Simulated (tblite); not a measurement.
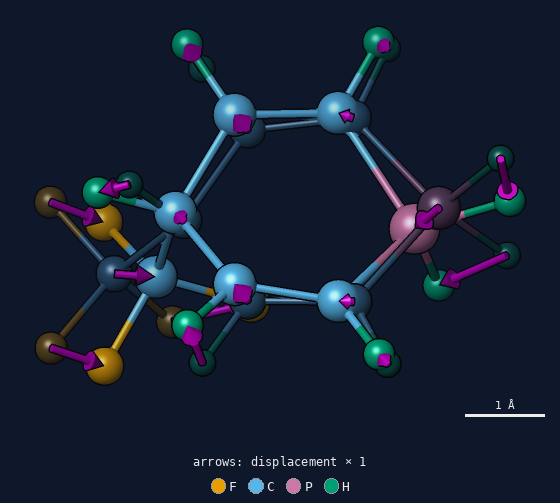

A relaxation of C₆H₇F₃P (charge +1). The starting structure is drawn faded, the final one solid; purple arrows show the displacements, at their true length. The two geometries are superimposed by the best rigid fit.

A ball-and-stick model, seen at a tilt.

The calculation used GFN2-xTB geometry optimisation, gas phase in tblite. 

**Describe the change and its energy.**

After 69 geometry steps the energy has fallen by 8.08 kcal/mol. An H atom moves most after the best rigid fit: 1.12 Å. Largest moves by element: H 1.12 Å, F 1.08 Å, P 0.58 Å, C 0.53 Å. Among the contacts that change: H–P 1.417 → 1.375 Å, C–F 1.356 → 1.322 Å, C–P 1.750 → 1.784 Å, C–C 1.352 → 1.332 Å. Among the angles between lasting bonds that change: C–C–C 111.7° → 106.5°, P–C–C 124.1° → 119.2°, C–C–H 106.1° → 110.9°. Among other motions, torsion angles change about C–C by about 40°, C–C by about 40°.

Run time: the GFN2-xTB geometry optimisation behind this (17 atoms in its input) took 1.6 s (wall time) on one thread of Intel Xeon at 2.5 GHz, with a peak memory of 0.18 GiB. The host was shared with other jobs.
